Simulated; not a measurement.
# Na2CdH4: what a guessed cell relaxes into, part 2 of 3

Aim: relax a trial structure of Na2CdH4 and see where it ends.

DFT PBE, scalar-relativistic, plane waves, PAW. The steps go on from the part before.

### Step 3. A loose first relaxation

input.yaml

```yaml
crystal:
  lattice:
    - [0.0, 3.47631688, 3.47631688]
    - [3.47631688, 0.0, 3.47631688]
    - [3.47631688, 3.47631688, 0.0]
  atoms:
    - { symbol: Na, position: [0.25, 0.25, 0.25] }
    - { symbol: Na, position: [0.0, 0.0, 0.0] }
    - { symbol: Cd, position: [0.5, 0.5, 0.5] }
    - { symbol: H, position: [0.6661411, 0.6661411, 0.6661411] }
    - { symbol: H, position: [0.6661411, 0.6661411, 0.00157669] }
    - { symbol: H, position: [0.6661411, 0.00157669, 0.6661411] }
    - { symbol: H, position: [0.00157669, 0.6661411, 0.6661411] }
basis:
  ecutwfc: 420
kpoints:
  mp_grid: { grid: [4, 4, 4] }
hamiltonian:
  xc: pbe
scf:
  occupations: { method: gaussian, width: 0.1 }
  lower_state_search: "off"
output:
  forces: true
  stress: true
  eigenvalues: true
relax:
  adjacent_minimum: "off"
  f_tol: 0.04
  max_steps: 70
  cell: { stress_tol: 0.4 }
```

On the command line:

```
$ dft run input.yaml --threads 1 --pin off --max-ram 2048MiB --backend cpu --events-out ev --progress --plain --runs-dir out
```

The log of the run:

```text
Warning: RAYON_NUM_THREADS=1 ignored (pool sized by the plan → 1); use --threads N
Engine: dft, aarch64-unknown-linux-gnu
Pseudopotentials: kind: paw
Pseudopotential: Na, paw, valence charge 9, recommended cutoff 420 eV (normal), Na.paw
Pseudopotential: Cd, paw, valence charge 20, recommended cutoff 420 eV (normal), Cd.paw
Pseudopotential: H, paw, valence charge 1, recommended cutoff 420 eV (normal), H.paw
Functional definition: PBE
  parameter kappa = 0.804
  parameter beta = 0.06672455060314922
  exchange = pbe_x(kappa = kappa, mu = beta*pi^2/3)
  correlation = pbe_c(beta = beta)
Crystal: 7 atoms, lattice volume = 84.021 Å³
Basis set: ecut = 420 eV, 1639 PW (Γ), exchange–correlation on 72×72×72 points (8 copies of the dense FFT grid, shifted against one another)
Bands: 28, of which v1, the nominal top of the filled ones, is band 21 counted from 1 (20 counted from 0)
Symmetry: 24 space group operations
Space group: F-43m (ITA 216), of the structure as read, at distance tolerance 4.4e-5 Å
k-points: 8 of 64 (time reversal used)
Non-local potential: Na, projectors of the file, l = 0: 3, l = 1: 2, l = 2: 1
Non-local potential: Cd, projectors of the file, l = 0: 3, l = 1: 2, l = 2: 2, l = 3: 1
Non-local potential: H, projectors of the file, l = 0: 2, l = 1: 1
PAW form: soft (Blöchl's): semilocal exchange-correlation on the pseudo side does not see the compensation charge
PAW one-centre angular grid: Na, 110 points (default); XC on 64 Gauss nodes
PAW one-centre angular grid: Cd, 590 points (default); XC on 64 Gauss nodes
PAW one-centre angular grid: H, 110 points (default); XC on 64 Gauss nodes
Initial density: superposition of atomic densities (neutral atoms: chi_scale 0, normalization atom), corrected by the library's trained network
Initial wavefunctions: pseudopotential atomic-orbital guess
Functional: x = pbe(κ = 0.804, μ = 0.2195149727645171), c = pbe(β = 0.06672455060314922)
SCF iter   1: F=—  HF=-11288.437905 eV  |F-HF|=—  |Δ(HF+E_count)|=         —  Δρ=3.02e-3  dr2=8.33e-3  ethr=1.77e-3  ⟨swp⟩=5.9  Hψ=922  notcnv=0  defer=2
preconditioner: auto → none  [insulator: Δε(μ)=0.305 eV  Ē_g=11.310 eV  σ=0.100 eV  W_gap=0.97  n_scr=14 (ndim 8)  ℏωp=17.2 eV  f_vac=0.001  D(μ)=0.06/eV (n_scr^D=0)  ε∞_Penn≈3.3]
SCF iter   2: F=—  HF=-11288.438462 eV  |F-HF|=—  |Δ(HF+E_count)|=   5.57e-4  Δρ=1.60e-3  dr2=1.33e-3  ethr=1.98e-5  ⟨swp⟩=2.0  Hψ=360  notcnv=0  defer=2
SCF iter   3: F=—  HF=-11288.438551 eV  |F-HF|=—  |Δ(HF+E_count)|=   8.86e-5  Δρ=6.20e-4  dr2=1.57e-4  ethr=3.17e-6  ⟨swp⟩=2.0  Hψ=366  notcnv=0  defer=2
SCF iter   4: F=—  HF=-11288.438935 eV  |F-HF|=—  |Δ(HF+E_count)|=   3.84e-4  Δρ=1.44e-4  dr2=8.39e-6  ethr=3.73e-7  ⟨swp⟩=2.0  Hψ=275  notcnv=0  defer=2
SCF iter   5: F=—  HF=-11288.438980 eV  |F-HF|=—  |Δ(HF+E_count)|=   4.55e-5  Δρ=2.10e-5  dr2=2.88e-7  ethr=2.00e-8  ⟨swp⟩=2.0  Hψ=342  notcnv=0  defer=2
SCF iter   6: F=-11288.438981 eV  HF=-11288.438981 eV  |F-HF|=1.41e-8  |Δ(HF+E_count)|=   5.85e-7  Δρ=5.66e-6  dr2=2.80e-8  ethr=2.38e-10  ⟨swp⟩=8.0  Hψ=977  notcnv=0
SCF 1 converged in 6 iterations: F = -11288.438981 eV  dr2 = 2.80e-8
relax step   1: F+E_penalty+E_count = -11288.43898086 eV  Δ(F+E_penalty+E_count) = +0.000e0 eV  max|allowed force component| = 8.718e-1 eV/Å  Δτ_max = 0.0000 Å  P = +0.262 GPa  Ω = 84.021 Å³  (6 SCF iters, dr2 threshold 1.00e-7 eV, accepted)
Crystal: 7 atoms, lattice volume = 85.775 Å³
Basis set: ecut = 420 eV, 1687 PW (Γ), exchange–correlation on 72×72×72 points (8 copies of the dense FFT grid, shifted against one another)
Initial density: handed on by an earlier stage of this run
Initial wavefunctions: those handed on with the density
iter 1 solved again at ethr=2.52e-4 eV; its pass at ethr=3.10e-3 eV (dr2=1.06e-1 eV) is discarded
SCF iter   1: F=—  HF=-11289.330789 eV  |F-HF|=—  |Δ(HF+E_count)|=         —  Δρ=1.22e-2  dr2=1.08e-1  ethr=2.52e-4  ⟨swp⟩=1.0  Hψ=1140  notcnv=0
preconditioner: auto → none  [insulator: Δε(μ)=2.199 eV  Ē_g=11.576 eV  σ=0.100 eV  W_gap=1.00  n_scr=14 (ndim 8)  ℏωp=17.0 eV  f_vac=0.001  D(μ)=0.00/eV (n_scr^D=0)  ε∞_Penn≈3.2]
SCF iter   2: F=—  HF=-11289.300620 eV  |F-HF|=—  |Δ(HF+E_count)|=   3.02e-2  Δρ=4.68e-3  dr2=1.31e-2  ethr=2.52e-4  ⟨swp⟩=1.9  Hψ=255  notcnv=0
SCF iter   3: F=—  HF=-11289.297871 eV  |F-HF|=—  |Δ(HF+E_count)|=   2.75e-3  Δρ=8.44e-4  dr2=5.47e-4  ethr=3.11e-5  ⟨swp⟩=2.0  Hψ=256  notcnv=0
SCF iter   4: F=—  HF=-11289.297813 eV  |F-HF|=—  |Δ(HF+E_count)|=   5.77e-5  Δρ=4.60e-4  dr2=1.05e-4  ethr=1.30e-6  ⟨swp⟩=2.0  Hψ=384  notcnv=0
SCF iter   5: F=—  HF=-11289.297797 eV  |F-HF|=—  |Δ(HF+E_count)|=   1.65e-5  Δρ=1.49e-4  dr2=8.79e-6  ethr=2.51e-7  ⟨swp⟩=2.0  Hψ=278  notcnv=0
SCF iter   6: F=-11289.297798 eV  HF=-11289.297797 eV  |F-HF|=9.51e-8  |Δ(HF+E_count)|=   6.45e-7  Δρ=3.64e-5  dr2=4.80e-7  ethr=1.67e-9  ⟨swp⟩=2.9  Hψ=780  notcnv=0
SCF 2 converged in 6 iterations: F = -11289.297798 eV  dr2 = 4.80e-7
relax step   2: F+E_penalty+E_count = -11289.29779758 eV  Δ(F+E_penalty+E_count) = -8.588e-1 eV  max|allowed force component| = 3.094e-1 eV/Å  Δτ_max = 0.1950 Å  P = +2.308 GPa  Ω = 85.775 Å³  energy of the carried Pulay correction = -1.109e-3 eV  (6 SCF iters, dr2 threshold 7.00e-7 eV, accepted)
Crystal: 7 atoms, lattice volume = 96.299 Å³
Basis set: ecut = 420 eV, 1893 PW (Γ), exchange–correlation on 72×72×72 points (8 copies of the dense FFT grid, shifted against one another)
iter 1 solved again at ethr=3.08e-4 eV; its pass at ethr=3.10e-3 eV (dr2=1.29e-1 eV) is discarded
SCF iter   1: F=—  HF=-11289.528635 eV  |F-HF|=—  |Δ(HF+E_count)|=         —  Δρ=1.02e-2  dr2=1.34e-1  ethr=3.08e-4  ⟨swp⟩=1.1  Hψ=1139  notcnv=0
preconditioner: auto → none  [insulator: Δε(μ)=2.661 eV  Ē_g=11.536 eV  σ=0.100 eV  W_gap=1.00  n_scr=14 (ndim 8)  ℏωp=16.1 eV  f_vac=0.026  D(μ)=0.00/eV (n_scr^D=0)  ε∞_Penn≈2.9]
SCF iter   2: F=—  HF=-11289.495620 eV  |F-HF|=—  |Δ(HF+E_count)|=   3.30e-2  Δρ=5.75e-3  dr2=1.99e-2  ethr=3.08e-4  ⟨swp⟩=2.0  Hψ=350  notcnv=0
SCF iter   3: F=—  HF=-11289.492964 eV  |F-HF|=—  |Δ(HF+E_count)|=   2.66e-3  Δρ=2.20e-3  dr2=2.88e-3  ethr=4.73e-5  ⟨swp⟩=2.0  Hψ=441  notcnv=0
SCF iter   4: F=—  HF=-11289.493292 eV  |F-HF|=—  |Δ(HF+E_count)|=   3.28e-4  Δρ=1.02e-3  dr2=5.59e-4  ethr=6.86e-6  ⟨swp⟩=2.4  Hψ=253  notcnv=0
SCF iter   5: F=—  HF=-11289.493490 eV  |F-HF|=—  |Δ(HF+E_count)|=   1.98e-4  Δρ=2.49e-4  dr2=3.22e-5  ethr=1.33e-6  ⟨swp⟩=2.0  Hψ=237  notcnv=0
SCF iter   6: F=-11289.493507 eV  HF=-11289.493506 eV  |F-HF|=3.59e-7  |Δ(HF+E_count)|=   1.69e-5  Δρ=2.81e-5  dr2=3.81e-7  ethr=1.67e-9  ⟨swp⟩=6.5  Hψ=1110  notcnv=0
SCF 3 converged in 6 iterations: F = -11289.493507 eV  dr2 = 3.81e-7
relax step   3: F+E_penalty+E_count = -11289.49350684 eV  Δ(F+E_penalty+E_count) = -1.957e-1 eV  max|allowed force component| = 1.957e-1 eV/Å  Δτ_max = 0.1483 Å  P = +1.980 GPa  Ω = 96.299 Å³  energy of the carried Pulay correction = -7.313e-3 eV  (6 SCF iters, dr2 threshold 7.00e-7 eV, accepted)
Crystal: 7 atoms, lattice volume = 101.357 Å³
Basis set: ecut = 420 eV, 1989 PW (Γ), exchange–correlation on 72×72×72 points (8 copies of the dense FFT grid, shifted against one another)
iter 1 solved again at ethr=6.17e-5 eV; its pass at ethr=3.10e-3 eV (dr2=2.59e-2 eV) is discarded
SCF iter   1: F=—  HF=-11289.531440 eV  |F-HF|=—  |Δ(HF+E_count)|=         —  Δρ=5.27e-3  dr2=2.77e-2  ethr=6.17e-5  ⟨swp⟩=1.0  Hψ=1094  notcnv=0
preconditioner: auto → none  [insulator: Δε(μ)=2.425 eV  Ē_g=11.020 eV  σ=0.100 eV  W_gap=1.00  n_scr=14 (ndim 8)  ℏωp=15.6 eV  f_vac=0.033  D(μ)=0.00/eV (n_scr^D=0)  ε∞_Penn≈3.0]
SCF iter   2: F=—  HF=-11289.524436 eV  |F-HF|=—  |Δ(HF+E_count)|=   7.00e-3  Δρ=2.51e-3  dr2=5.25e-3  ethr=6.17e-5  ⟨swp⟩=2.0  Hψ=437  notcnv=0
SCF iter   3: F=—  HF=-11289.522867 eV  |F-HF|=—  |Δ(HF+E_count)|=   1.57e-3  Δρ=7.90e-4  dr2=4.68e-4  ethr=1.25e-5  ⟨swp⟩=2.0  Hψ=360  notcnv=0
SCF iter   4: F=—  HF=-11289.522761 eV  |F-HF|=—  |Δ(HF+E_count)|=   1.06e-4  Δρ=1.55e-4  dr2=1.38e-5  ethr=1.11e-6  ⟨swp⟩=2.1  Hψ=267  notcnv=0
SCF iter   5: F=-11289.522761 eV  HF=-11289.522760 eV  |F-HF|=3.30e-7  |Δ(HF+E_count)|=   8.53e-7  Δρ=2.49e-5  dr2=2.53e-7  ethr=1.67e-9  ⟨swp⟩=6.6  Hψ=1056  notcnv=0
SCF 4 converged in 5 iterations: F = -11289.522761 eV  dr2 = 2.53e-7
relax step   4: F+E_penalty+E_count = -11289.52276064 eV  Δ(F+E_penalty+E_count) = -2.925e-2 eV  max|allowed force component| = 6.444e-2 eV/Å  Δτ_max = 0.0224 Å  P = -0.472 GPa  Ω = 101.357 Å³  energy of the carried Pulay correction = -1.005e-2 eV  (5 SCF iters, dr2 threshold 7.00e-7 eV, accepted)
Crystal: 7 atoms, lattice volume = 100.675 Å³
iter 1 solved again at ethr=1.73e-6 eV; its pass at ethr=3.10e-3 eV (dr2=7.29e-4 eV) is discarded
SCF iter   1: F=—  HF=-11289.526533 eV  |F-HF|=—  |Δ(HF+E_count)|=         —  Δρ=9.93e-4  dr2=8.04e-4  ethr=1.73e-6  ⟨swp⟩=2.1  Hψ=970  notcnv=0
preconditioner: auto → none  [insulator: Δε(μ)=2.475 eV  Ē_g=10.967 eV  σ=0.100 eV  W_gap=1.00  n_scr=14 (ndim 8)  ℏωp=15.7 eV  f_vac=0.026  D(μ)=0.00/eV (n_scr^D=0)  ε∞_Penn≈3.0]
SCF iter   2: F=—  HF=-11289.526331 eV  |F-HF|=—  |Δ(HF+E_count)|=   2.02e-4  Δρ=4.06e-4  dr2=1.34e-4  ethr=1.73e-6  ⟨swp⟩=2.0  Hψ=384  notcnv=0
SCF iter   3: F=—  HF=-11289.526331 eV  |F-HF|=—  |Δ(HF+E_count)|=   2.12e-7  Δρ=1.65e-4  dr2=1.97e-5  ethr=3.18e-7  ⟨swp⟩=2.0  Hψ=327  notcnv=0
SCF iter   4: F=—  HF=-11289.526328 eV  |F-HF|=—  |Δ(HF+E_count)|=   3.68e-6  Δρ=7.50e-5  dr2=3.89e-6  ethr=4.68e-8  ⟨swp⟩=1.0  Hψ=224  notcnv=0
SCF iter   5: F=-11289.526327 eV  HF=-11289.526327 eV  |F-HF|=5.05e-8  |Δ(HF+E_count)|=   7.70e-7  Δρ=1.60e-5  dr2=1.60e-7  ethr=1.33e-9  ⟨swp⟩=3.0  Hψ=720  notcnv=0
SCF 5 converged in 5 iterations: F = -11289.526327 eV  dr2 = 1.60e-7
relax step   5: F+E_penalty+E_count = -11289.52632674 eV  Δ(F+E_penalty+E_count) = -3.566e-3 eV  max|allowed force component| = 5.140e-3 eV/Å  Δτ_max = 0.0083 Å  P = -0.029 GPa  Ω = 100.675 Å³  energy of the carried Pulay correction = -9.686e-3 eV  (5 SCF iters, dr2 threshold 5.58e-7 eV, accepted)
Initial wavefunctions: pseudopotential atomic-orbital guess (no wavefunctions were taken with the density)
iter 1 solved again at ethr=1.65e-7 eV; its pass at ethr=3.10e-3 eV (dr2=6.94e-5 eV) is discarded
SCF iter   1: F=—  HF=-11289.533095 eV  |F-HF|=—  |Δ(HF+E_count)|=         —  Δρ=8.00e-4  dr2=4.95e-5  ethr=1.65e-7  ⟨swp⟩=3.0  Hψ=1438  notcnv=0
preconditioner: auto → none  [insulator: Δε(μ)=2.478 eV  Ē_g=10.981 eV  σ=0.100 eV  W_gap=1.00  n_scr=14 (ndim 8)  ℏωp=15.7 eV  f_vac=0.027  D(μ)=0.00/eV (n_scr^D=0)  ε∞_Penn≈3.0]
SCF iter   2: F=—  HF=-11289.539870 eV  |F-HF|=—  |Δ(HF+E_count)|=   6.78e-3  Δρ=3.92e-4  dr2=9.03e-6  ethr=1.18e-7  ⟨swp⟩=2.0  Hψ=344  notcnv=0
SCF iter   3: F=—  HF=-11289.541863 eV  |F-HF|=—  |Δ(HF+E_count)|=   1.99e-3  Δρ=1.23e-4  dr2=1.11e-6  ethr=2.15e-8  ⟨swp⟩=2.0  Hψ=360  notcnv=0
SCF iter   4: F=—  HF=-11289.542068 eV  |F-HF|=—  |Δ(HF+E_count)|=   2.05e-4  Δρ=1.48e-5  dr2=1.38e-7  ethr=2.65e-9  ⟨swp⟩=2.0  Hψ=360  notcnv=0
SCF iter   5: F=—  HF=-11289.542068 eV  |F-HF|=—  |Δ(HF+E_count)|=   1.62e-7  Δρ=4.96e-6  dr2=2.26e-8  ethr=3.28e-10  ⟨swp⟩=2.0  Hψ=384  notcnv=0
SCF iter   6: F=-11289.542068 eV  HF=-11289.542068 eV  |F-HF|=2.06e-8  |Δ(HF+E_count)|=   7.61e-8  Δρ=1.71e-6  dr2=1.07e-9  ethr=1.07e-11  ⟨swp⟩=4.0  Hψ=660  notcnv=0
SCF 6 converged in 6 iterations: F = -11289.542068 eV  dr2 = 1.07e-9
relax step   6: F+E_penalty+E_count = -11289.54206801 eV  Δ(F+E_penalty+E_count) = -1.574e-2 eV  max|allowed force component| = 5.058e-3 eV/Å  Δτ_max = 0.0000 Å  P = +0.104 GPa  Ω = 100.675 Å³  stress off target by 1.04e-1 GPa  SCF on the basis re-selected at this cell (its energy is not comparable with the rows above)  (6 SCF iters)
basis re-selected at this cell: Δ(F+E_penalty+E_count) = -1.574e-2 eV, ΔP = +0.133 GPa vs the last step (what re-selecting the basis moved, of the pressure what is left beyond the Pulay correction that the steps carried, after the strain that the cell walked since its last selection, with what the two solves' SCF thresholds leave and, on support functions, any second-order correction that the steps lacked; it is no measure of the basis error at this ecutwfc). This SCF's stress stands 1.04e-1 GPa from its target on what of the cell is left free (relax.cell.stress_tol is 4.00e-1 GPa) and its largest allowed force component is 5.06e-3 eV/Å (relax.f_tol is 4.00e-2 eV/Å): within both
SCF converged after 6 iterations
Free energy (F): -11289.542068 eV
Harris-Foulkes:  -11289.542068 eV  (|F-HF|=2.06e-8)
Internal energy: -11289.542068 eV  (E = F + TS)
E sigma→0 (E₀):  -11289.542068 eV
Fermi energy:    4.440757 eV
--- Per-component energies (eV) ---
  E_band       = -1033.302391
  E_kinetic    = 795.914196
  E_local      = -6927.164480  (includes V_loc(G=0)·N_el)
  E_nonlocal   = 265.289503
  E_hartree    = 2907.969185
  E_xc         = -290.815408
  E_vxc        = -368.646447  (∫ρ·V_xc dr)
  E_paw        = -4606.926043  (= ΣΔE_a)
  E_vpaw       = -614.629423  (= ΣTr[D̂ρ^β])
  E_aug_tail   = -0.004604  (compensation charges beyond the density's cutoff)
  E_ewald      = -3433.804417
  E_smearing   = -0.000000  (= −TS)
  E_closure    = -0.000000  (closes the sum)
  Σ components = -11289.542068   (vs F -11289.542068, Δ=0.00e0)
--- Forces (eV/Å), atoms counted from 1 ---
  atom   1  Na     0.00000000    -0.00000000    -0.00000000
  atom   2  Na    -0.00000000     0.00000000     0.00000000
  atom   3  Cd     0.00000000    -0.00000000    -0.00000000
  atom   4  H     -0.00505839    -0.00505839    -0.00505839
  atom   5  H      0.00505839     0.00505839    -0.00505839
  atom   6  H      0.00505839    -0.00505839     0.00505839
  atom   7  H     -0.00505839     0.00505839     0.00505839
  max |Σ_I F_I| component: 3.82e-17 eV/Å
--- Stress (GPa, compression-positive) ---
        0.104332       0.000000       0.000000
        0.000000       0.104332      -0.000000
        0.000000       0.000000       0.104332
  P = ⅓ Tr σ = 0.1043 GPa (1.043 kbar)
--- Band table (eV; the first three rows and the last of 8) ---
  k-point 0: bands = ["-98.1475", "-59.1781", "-59.1781", "-59.1781", "-49.1322", "-49.0393", "-21.0465", "-21.0465", "-21.0465", "-20.9506", "-20.9506", "-20.9506", "-4.3828", "-4.3828", "-4.3828", "-3.9429", "-3.9429", "-2.8457", "3.2046", "3.2046", "3.2046", "6.9405", "7.8466", "8.0792", "8.0792", "8.0792", "10.2611", "10.2611"]
  k-point 1: bands = ["-98.1475", "-59.1781", "-59.1781", "-59.1781", "-49.1321", "-49.0394", "-21.0476", "-21.0476", "-21.0466", "-20.9513", "-20.9496", "-20.9496", "-4.4140", "-4.3723", "-4.3723", "-3.9425", "-3.9425", "-2.4068", "1.7981", "3.0268", "3.0268", "6.1815", "8.2705", "8.2705", "8.7461", "9.0288", "9.7869", "9.7869"]
  k-point 2: bands = ["-98.1474", "-59.1781", "-59.1781", "-59.1781", "-49.1320", "-49.0395", "-21.0486", "-21.0486", "-21.0468", "-20.9518", "-20.9486", "-20.9486", "-4.4422", "-4.3619", "-4.3619", "-3.9418", "-3.9418", "-1.6834", "0.3982", "2.8688", "2.8688", "5.9300", "8.0391", "8.0391", "8.4634", "10.3702", "11.3476", "11.3476"]
  k-point 7: bands = ["-98.1475", "-59.1781", "-59.1781", "-59.1781", "-49.1320", "-49.0396", "-21.0514", "-21.0512", "-21.0424", "-20.9556", "-20.9467", "-20.9464", "-4.4617", "-4.3551", "-4.3420", "-3.9536", "-3.9364", "-1.1499", "0.3772", "1.9277", "2.1573", "6.7323", "6.8753", "8.4175", "9.0156", "11.3799", "11.4261", "12.0854"]
--- Relaxed structure (5 steps of the walk, 5 accepted, 1 SCFs on fresh bases) ---
  F+E_penalty+E_count = -11289.54206801 eV   max|allowed force component| = 5.058e-3 eV/Å   (the final SCF, on the basis selected at the relaxed cell)
  cell:  # Å, volume = 100.6750 Å³
    - [6.241830740297097e-34, 3.692301538634662, 3.692301538634662]
    - [3.692301538634662, 5.289633091649733e-33, 3.692301538634662]
    - [3.692301538634662, 3.692301538634662, 3.913882642767925e-33]
  atoms:
    - { symbol: Na, position: [0.24999999999999997, 0.24999999999999997, 0.24999999999999997] }
    - { symbol: Na, position: [2.489107565125604e-17, 2.7172272888260578e-17, 2.7029698060947795e-17] }
    - { symbol: Cd, position: [0.49999999999999994, 0.49999999999999994, 0.49999999999999994] }
    - { symbol: H, position: [0.6388111492449262, 0.6388111492449262, 0.6388111492449262] }
    - { symbol: H, position: [0.6388111492449262, 0.6388111492449262, 0.08356655226522058] }
    - { symbol: H, position: [0.6388111492449262, 0.08356655226522058, 0.6388111492449262] }
    - { symbol: H, position: [0.08356655226522058, 0.6388111492449262, 0.6388111492449262] }
```

It took 13 s on 1 thread of Arm Neoverse V1, shared host; peak memory 0.33 GiB.

Relaxation path:

```csv
step,energy from step 1 (eV/cell),largest force component (eV/Å),pressure (GPa),volume (Å³)
1,0.0000,0.8718,0.26,84.02
2,-0.8588,0.3094,2.31,85.77
3,-1.0545,0.1957,1.98,96.30
4,-1.0838,0.0644,-0.47,101.36
5,-1.0873,0.0051,-0.03,100.68
6,-1.1031,0.0051,0.10,100.68
```

Step 1 is the start. Step 6 repeats the geometry before it on a plane-wave basis chosen anew for that cell, so its energy need not be comparable with the rows above.

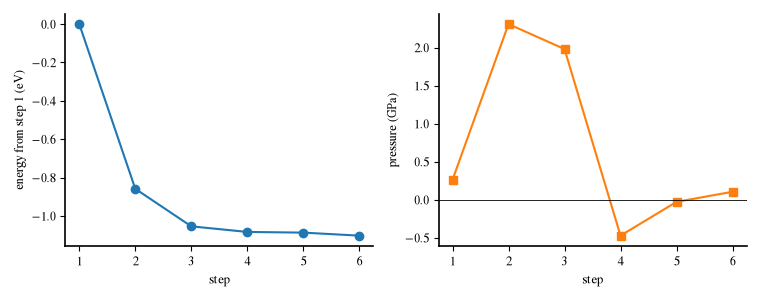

Energy and pressure along the relaxation.

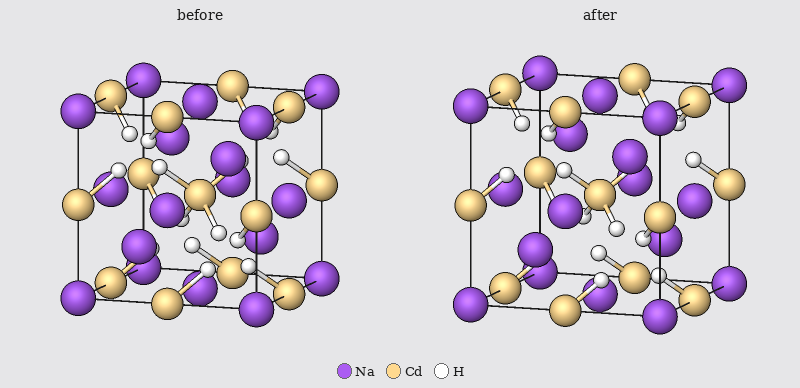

Before and after, at one scale.

Lengths and angles in the start's conventional setting:

|  | before | after | change |
| --- | --- | --- | --- |
| a (Å) | 6.953 | 7.385 | +6.2 % |
| b (Å) | 6.953 | 7.385 | +6.2 % |
| c (Å) | 6.953 | 7.385 | +6.2 % |
| volume (Å³/atom) | 12.00 | 14.38 | +19.8 % |
| shortest distance (Å) | 1.649 | 1.775 | +7.7 % |
| space group (0.01 Å) | F-43m | F-43m | same |

The run keeps the 24 symmetry operations of the start, so it could not have lowered the symmetry.

[end of part 2 of 3]
